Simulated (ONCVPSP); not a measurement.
# Pseudopotential generation for Ni: ONCV, PBEsol

Aim: build the potential from the settings below, then test how well it stands in for the atom: other configurations, scattering, ghost states and the plane-wave cutoff that it needs.

The numbers are computed with ONCVPSP 4.0.1.1 (patched build) (PBEsol, scalar-relativistic, spin-unpolarised reference atom).

## (1) Starting point

The settings as typed:

```json
{
 "element": "nickel (Ni, Z = 28)",
 "type": "optimised norm-conserving Vanderbilt (ONCV)",
 "frozen core": "[Ne]",
 "valence charge": "18",
 "reference configuration": "3s2 3p6 3d8 4s2",
 "partial waves": "3s+4s: rc 1.25 bohr, ncon 4, nbas 8, qcut 11.2 1/bohr, 3 projectors, debl 3.4 Ha; 3p: rc 1.05 bohr, ncon 4, nbas 7, qcut 14.4 1/bohr, 1 projector; 3d: rc 0.85 bohr, ncon 4, nbas 9, qcut 19.5 1/bohr, 2 projectors, debl 2.3 Ha; f scattering state at 0.07 Ha: rc 0.85 bohr, ncon 4, nbas 8, qcut 15 1/bohr, local",
 "local potential": "the f channel",
 "core correction": "Teter function fitted to the true core (icmod 2), fcfact 0.35"
}
```

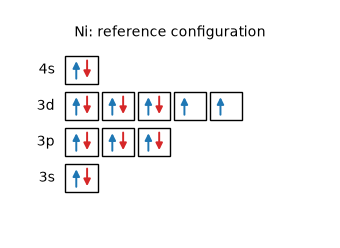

The outer shells as boxes. The arrows follow Hund's rule for the drawing; the calculation itself is spin-unpolarised.

The nodes and maxima of the atom's own shells, from an earlier all-electron run, set the scale for the radii.

All-electron outer shells of the reference configuration (PBEsol, scalar-relativistic, ld1.x):

| shell | level (eV) | outermost node (bohr) | outermost maximum (bohr) |
| --- | --- | --- | --- |
| 2p | -844.17 | – | 0.16 |
| 3s | -110.78 | 0.30 | 0.64 |
| 3p | -71.25 | 0.27 | 0.65 |
| 3d | -8.90 | – | 0.63 |
| 4s | -5.66 | 0.92 | 2.24 |
| 4p | -1.19 | 1.00 | 3.14 |

## (2) Generating the potential

Ni.dat

```
# ATOM AND REFERENCE CONFIGURATION
# atsym  z   nc   nv     iexc    psfile
  Ni 28.00    3    4  -116133      upf
#
#   n    l    f
    1    0    2.00
    2    0    2.00
    2    1    6.00
    3    0    2.00
    3    1    6.00
    3    2    8.00
    4    0    2.00
#
# PSEUDOPOTENTIAL AND OPTIMIZATION
# lmax
    3
#
#   l,   rc,      ep,       ncon, nbas, qcut
    0    1.25    0.00    4    8   11.20
    1    1.05    0.00    4    7   14.40
    2    0.85    0.00    4    9   19.50
    3    0.85    0.07    4    8   15.00
#
# LOCAL POTENTIAL
# lloc, lpopt,  rc(5),   dvloc0
    3    5    0.85    0.00
#
# VANDERBILT-KLEINMAN-BYLANDER PROJECTORs
# l, nproj, debl
    0    3    3.40
    1    1    0.60
    2    2    2.30
    3    0    2.50
#
# MODEL CORE CHARGE
# icmod, fcfact, rcfact
    2    0.35    1.10
#
# LOG DERIVATIVE ANALYSIS
# epsh1, epsh2, depsh
   -6.00    5.00    0.04
#
# OUTPUT GRID
# rlmax, drl
    6.00    0.01
#
# TEST CONFIGURATIONS
# ncnf
    4
# nvcnf
#   n    l    f
    4
    3    0    2.00
    3    1    6.00
    3    2    8.00
    4    0    1.00
#
    4
    3    0    2.00
    3    1    6.00
    3    2    8.00
    4    0    0.00
#
    4
    3    0    2.00
    3    1    6.00
    3    2    7.00
    4    0    0.00
#
    4
    3    0    2.00
    3    1    6.00
    3    2    8.50
    4    0    1.50
#
```

Launch:

```
$ oncvpsp.x < Ni.dat > Ni.out
```

What the program wrote to Ni.out (without the consistency checks and plot data):

```text
ONCVPSP  (Optimized Norm-Conservinng Vanderbilt PSeudopotential)
scalar-relativistic version 4.0.1.1, modified

#   n    l    f        energy (Ha)
    1    0    2.00    -3.0150409E+02
    2    0    2.00    -3.6045957E+01
    2    1    6.00    -3.1022624E+01
    3    0    2.00    -4.0709978E+00
    3    1    6.00    -2.6185621E+00
    3    2    8.00    -3.2709799E-01
    4    0    2.00    -2.0809704E-01

Reference configufation results
  iterations    31
  all-electron total energy (Ha)   -1.51923584D+03

Begin loop to  construct optimized pseudo wave functions
and semi-local pseudopoentials for all angular momenta

   Wellstate for l =  0  n =  6
     eigenvalue =   3.1919
     asymptotic potential =   3.6919
     half-point radius =  3.2453

Calculating optimized projector #   1

 for l=   0

    Fraction of norm inside rc  0.948420
    Optimizing pswf for qcut=  11.19 a_B^-1,  ecut=  62.60 Ha
    Residual kinetic energy error=  1.37D-07 Ha

    Energy error per electron        Cutoff
         Ha          eV             Ha
         0.01000     0.27211       28.25
         0.00100     0.02721       38.84
         0.00010     0.00272       46.84
         0.00001     0.00027       52.89

Calculating optimized projector #   2

 for l=   0

    Fraction of norm inside rc  0.039406
    Optimizing pswf for qcut=  11.19 a_B^-1,  ecut=  62.60 Ha
    Residual kinetic energy error=  1.40D-07 Ha

    Energy error per electron        Cutoff
         Ha          eV             Ha
         0.01000     0.27211        9.62
         0.00100     0.02721       32.56
         0.00010     0.00272       43.27
         0.00001     0.00027       51.11

Calculating optimized projector #   3

 for l=   0

    Fraction of norm inside rc  0.059696
    Optimizing pswf for qcut=  11.19 a_B^-1,  ecut=  62.60 Ha
    Residual kinetic energy error=  1.01D-06 Ha

    Energy error per electron        Cutoff
         Ha          eV             Ha
         0.01000     0.27211       24.08
         0.00100     0.02721       38.77
         0.00010     0.00272       48.80
         0.00001     0.00027       56.33

Calculating optimized projector #   1

 for l=   1

    Fraction of norm inside rc  0.822065
    Optimizing pswf for qcut=  14.38 a_B^-1,  ecut= 103.46 Ha
    Residual kinetic energy error=  7.61D-08 Ha

    Energy error per electron        Cutoff
         Ha          eV             Ha
         0.01000     0.27211       32.29
         0.00100     0.02721       40.72
         0.00010     0.00272       47.83
         0.00001     0.00027       64.04

   Wellstate for l =  2  n =  4
     eigenvalue =   1.9729
     asymptotic potential =   2.4729
     half-point radius =  2.0629

Calculating optimized projector #   1

 for l=   2

    Fraction of norm inside rc  0.490511
    Optimizing pswf for qcut=  19.50 a_B^-1,  ecut= 190.19 Ha
    Residual kinetic energy error=  7.48D-07 Ha

    Energy error per electron        Cutoff
         Ha          eV             Ha
         0.01000     0.27211      109.03
         0.00100     0.02721      133.72
         0.00010     0.00272      153.41
         0.00001     0.00027      169.42

Calculating optimized projector #   2

 for l=   2

    Fraction of norm inside rc  0.121867
    Optimizing pswf for qcut=  19.50 a_B^-1,  ecut= 190.19 Ha
    Residual kinetic energy error=  2.52D-07 Ha

    Energy error per electron        Cutoff
         Ha          eV             Ha
         0.01000     0.27211      102.59
         0.00100     0.02721      129.98
         0.00010     0.00272      152.05
         0.00001     0.00027      169.23

   Wellstate for l =  3  n =  4
     eigenvalue =   0.0700
     asymptotic potential =   0.5700
     half-point radius = 38.9708

Calculating optimized projector #   1

 for l=   3

    Fraction of norm inside rc  0.000000
    Optimizing pswf for qcut=  14.98 a_B^-1,  ecut= 112.25 Ha
    Residual kinetic energy error=  5.88D-12 Ha

    Energy error per electron        Cutoff
         Ha          eV             Ha
         0.01000     0.27211        0.03
         0.00100     0.02721        0.17
         0.00010     0.00272        0.35
         0.00001     0.00027        0.85

Construct Vanderbilt / Kleinmman-Bylander projectors

B matrix Hermiticity error, ll=   0
   1   2    4.1561E-04
   1   3    8.3914E-04
   2   3   -1.2014E-04

  Orthonormal projector coefficients  2.9108E+01  7.6772E+00  6.1552E-01

B matrix Hermiticity error, ll=   2
   1   2    3.7711E-04

  Orthonormal projector coefficients -1.4789E+01 -2.5830E+00

Model core correction analysis
  based on d2Exc/dn_idn_j

d2excae - all-electron derivatives

   -4.268881D-02   -3.978022D-02   -2.924154D-02   -1.881640D-03
   -3.978040D-02   -3.827555D-02   -2.886828D-02   -2.273744D-03
   -2.924192D-02   -2.886851D-02   -2.659900D-02   -6.760615D-03
   -1.881595D-03   -2.273618D-03   -6.759041D-03   -3.281334D-02

d2excps - pseudofunction derivatives with no core correction

   -4.728779D-02   -4.141331D-02   -3.283522D-02   -2.256529D-03
   -4.141380D-02   -3.992343D-02   -3.222254D-02   -2.363292D-03
   -3.283585D-02   -3.222272D-02   -2.879074D-02   -6.937489D-03
   -2.256496D-03   -2.363164D-03   -6.935919D-03   -3.283793D-02

rms 2nd derivative error    2.273459E-03

amplitude prefactor, scale prefactor
    8.3831    1.2374

d2excps - pseudofunction derivatives with core correction

   -3.975019D-02   -3.866368D-02   -3.059467D-02   -1.774838D-03
   -3.866367D-02   -3.843688D-02   -3.077349D-02   -2.184255D-03
   -3.059489D-02   -3.077370D-02   -2.737336D-02   -6.795886D-03
   -1.774778D-03   -2.184125D-03   -6.794314D-03   -3.280746D-02

rms 2nd derivative error    1.191567E-03

Pseudoatom total energy -170.384679

Diagnostic tests using Vanderbilt-Kleinman-Bylander pseudopotentials
  1 or more projectors used as specified by nproj input data

   l    rcore       rmatch      e in        delta e   norm test  slope test

   0   1.2503915   1.2883561  -4.0709978   0.0000070   1.0002277   1.0002120
   0   1.2503915   1.2883561  -0.2080970   0.0000061   1.0000495   1.0000393
   0   1.2503915   1.2883561   3.1919030   0.0001351   1.0003489   1.0003489

   1   1.0512465   1.0831647  -2.6185621  -0.0000255   0.9999898   1.0000156

   2   0.8526587   0.8785473  -0.3270980  -0.0000006   1.0001415   1.0000957
   2   0.8526587   0.8785473   1.9729020  -0.0000823   1.0004246   1.0004246

   3   0.8526587   0.8785473   0.0700000   0.0001489   1.0000040   1.0000040

 Testing for bound ghosts
   n   l    E NL Schr. Eq   E Basis Diag.   E Cutoff

   1   0       -4.070991       -4.070982    224.19
   2   0       -0.208091       -0.048317    224.19

   2   1       -2.618588       -2.618191    140.31

   3   2       -0.327099       -0.279400    608.69

 Testing for highly-localized positive-energy ghosts
       l    <radius>/rc     E Basis Diag.   E Cutoff

       0        0.918079       27.664387    224.19  WARNING - GHOST(+)

Test configuration 0

   n   l     f        eae           eps        diff
   1   0  2.0000 -301.50409289
   2   0  2.0000  -36.04595739
   2   1  6.0000  -31.02262425
   3   0  2.0000   -4.07099776   -4.07099077    6.98D-06
   3   1  6.0000   -2.61856205   -2.61858753   -2.55D-05
   3   2  8.0000   -0.32709799   -0.32709856   -5.69D-07
   4   0  2.0000   -0.20809704   -0.20809093    6.11D-06

    Total energies and differences
      AE_ref= -1.51923584D+03  AE_tst= -1.51923584D+03  dif=  0.00D+00
      PS_ref= -1.70384679D+02  PS_tst= -1.70384679D+02  dif=  1.71D-13
      PSP excitation error= -1.71D-13

Test configuration 1

   n   l     f        eae           eps        diff
   1   0  2.0000 -301.84076310
   2   0  2.0000  -36.37529413
   2   1  6.0000  -31.35257772
   3   0  2.0000   -4.40592003   -4.40566726    2.53D-04
   3   1  6.0000   -2.95400625   -2.95388134    1.25D-04
   3   2  8.0000   -0.65982914   -0.65990736   -7.82D-05
   4   0  1.0000   -0.48425497   -0.48421388    4.11D-05

    Total energies and differences
      AE_ref= -1.51923584D+03  AE_tst= -1.51889271D+03  dif=  3.43D-01
      PS_ref= -1.70384679D+02  PS_tst= -1.70041529D+02  dif=  3.43D-01
      PSP excitation error= -1.47D-05

Test configuration 2

   n   l     f        eae           eps        diff
   1   0  2.0000 -302.23184236
   2   0  2.0000  -36.75496809
   2   1  6.0000  -31.73320281
   3   0  2.0000   -4.79274460   -4.79218757    5.57D-04
   3   1  6.0000   -3.34120912   -3.34087033    3.39D-04
   3   2  8.0000   -1.04147512   -1.04168527   -2.10D-04

    Total energies and differences
      AE_ref= -1.51923584D+03  AE_tst= -1.51825836D+03  dif=  9.77D-01
      PS_ref= -1.70384679D+02  PS_tst= -1.69407201D+02  dif=  9.77D-01
      PSP excitation error= -3.85D-07

Test configuration 3

   n   l     f        eae           eps        diff
   1   0  2.0000 -302.98356898
   2   0  2.0000  -37.52766068
   2   1  6.0000  -32.50392377
   3   0  2.0000   -5.52157176   -5.52297070   -1.40D-03
   3   1  6.0000   -4.06174897   -4.06202443   -2.75D-04
   3   2  7.0000   -1.72832343   -1.72829374    2.97D-05

    Total energies and differences
      AE_ref= -1.51923584D+03  AE_tst= -1.51688258D+03  dif=  2.35D+00
      PS_ref= -1.70384679D+02  PS_tst= -1.68031190D+02  dif=  2.35D+00
      PSP excitation error= -2.24D-04

Test configuration 4

   n   l     f        eae           eps        diff
   1   0  2.0000 -301.40471261
   2   0  2.0000  -35.93480983
   2   1  6.0000  -30.91262487
   3   0  2.0000   -3.97115707   -3.97064497    5.12D-04
   3   1  6.0000   -2.52138659   -2.52110168    2.85D-04
   3   2  8.5000   -0.24294996   -0.24300853   -5.86D-05
   4   0  1.5000   -0.18565443   -0.18561073    4.37D-05

    Total energies and differences
      AE_ref= -1.51923584D+03  AE_tst= -1.51927949D+03  dif= -4.37D-02
      PS_ref= -1.70384679D+02  PS_tst= -1.70428348D+02  dif= -4.37D-02
      PSP excitation error=  1.81D-05
```

Run time: 8.1 s. Hardware: 1 thread of Neoverse-N1, shared host.

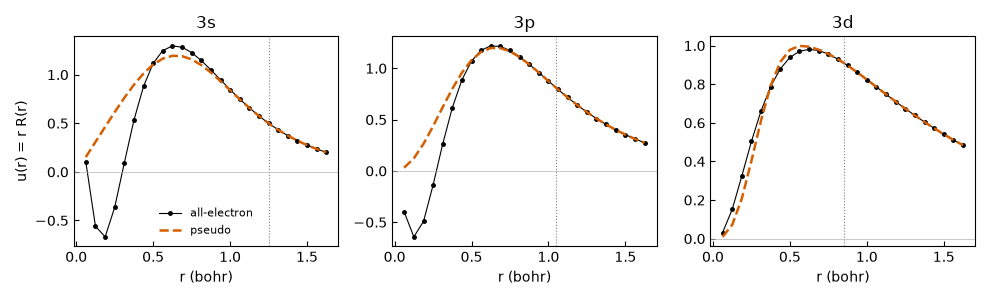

All-electron and pseudo partial waves (3s, 3p, 3d), with the matching radii dotted. The curves join 26 sampled radii, too few to resolve the innermost nodes.

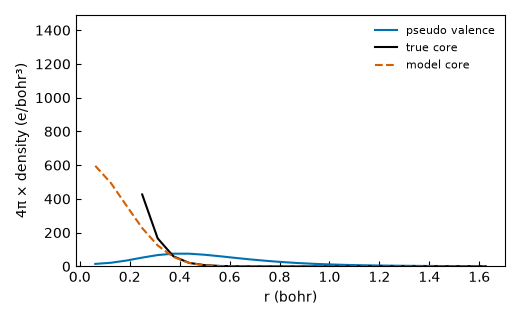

Valence density, true core and model core. The true core is left out near the nucleus, where the program caps it.

## (3) The configuration tests of the same run

Excitation and ionisation energies from 3s2 3p6 3d8 4s2, with the error of the potential.

| valence configuration | charge | ΔE all-electron (eV) | error AE − PS (meV) |
| --- | --- | --- | --- |
| 3s2 3p6 3d8 4s1 | +1 | 9.337 | -0.4 |
| 3s2 3p6 3d8 4s0 | +2 | 26.599 | 0.0 |
| 3s2 3p6 3d7 4s0 | +3 | 64.036 | -6.1 |
| 3s2 3p6 3d8.5 4s1.5 | 0 | -1.188 | +0.5 |

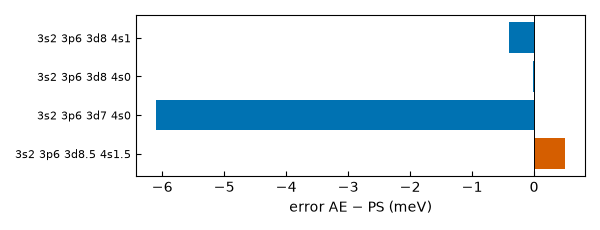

Error of the potential in each test configuration.

## (4) Logarithmic derivatives

Taken from the files of the generation run. The phase is arctan(r·R′/R) of the radial function R, unwrapped, with energies in Ha. A pole is an energy at which the radial function vanishes at the test radius. The pseudo phase is shifted by a multiple of π to meet the all-electron one at the reference energy. Levels narrower than the energy grid can be missing from the poles. The last column is the largest difference on the grid between −0.5 and +0.5 Ha.

| channel | radius (bohr) | reference (Ha) | poles AE | poles PS | window around the reference with phases within 0.05 rad (Ha) | largest difference near zero (rad) |
| --- | --- | --- | --- | --- | --- | --- |
| s | 1.27 | -0.21 | -3.43 | -3.43 | the whole range | 0.000 |
| p | 1.06 | -2.62 | -0.68 | -0.70 | below 3.4 | 0.006 |
| d | 0.86 | -0.33 | 3.66 | 3.66 | the whole range | 0.000 |
| f | 0.86 | 0.07 | none | none | the whole range | 0.000 |

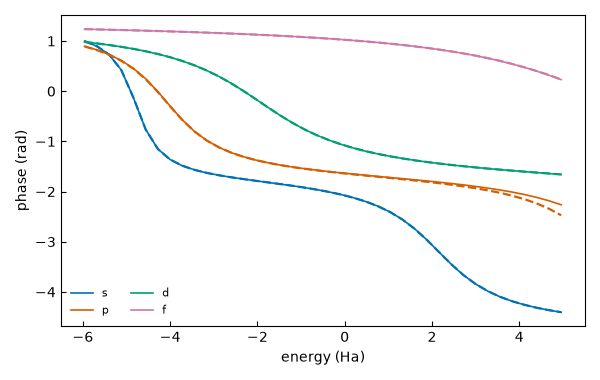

All-electron (solid) and pseudo (dashed) phases against energy.

## (5) Convergence and ghost test

From the same output: the cutoffs (Ha) at which the residual kinetic energy of the hardest occupied pseudo-wave falls to 1 and 0.1 mHa per electron are 134 Ha and 153 Ha.

The program's own ghost test: no bound ghost flagged; GHOST(+) flagged for s at 752.8 eV.

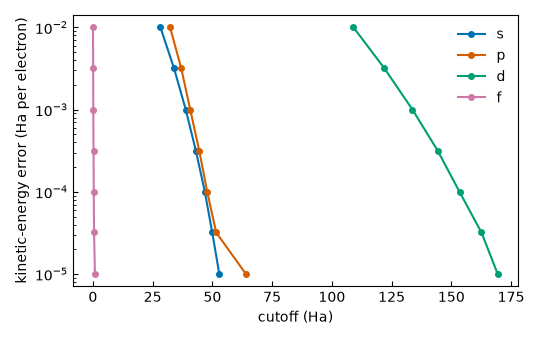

Convergence profile of the first projector's wave in each channel.

## (6) Summary of results

```
                                                quantity                          value
  cutoffs for 1 and 0.1 mHa per electron, occupied waves              134 Ha and 153 Ha
                                            bound ghosts                     none found
                                          GHOST(+) flags                    s at 753 eV
                            largest test error (AE − PS)  -6.1 meV, for 3s2 3p6 3d7 4s0
largest phase difference near zero energy, channels read                      0.006 rad
 rms error of d²Exc/dn², without and with the model core              2.27 and 1.19 mHa
```

**Reading.** By total energies transferability is good: the largest error is 6.1 meV on 64.0 eV, for 3s2 3p6 3d7 4s0. The potential is very hard: the looser tolerance needs 134 Ha. At the looser tolerance the 3d wave is the slowest; 3p needs 41 Ha. It is free of bound ghosts as far as tested. Near zero energy the phases of the channels with partial waves agree within 0.006 rad. The program also flags highly localised states, GHOST(+) (s).
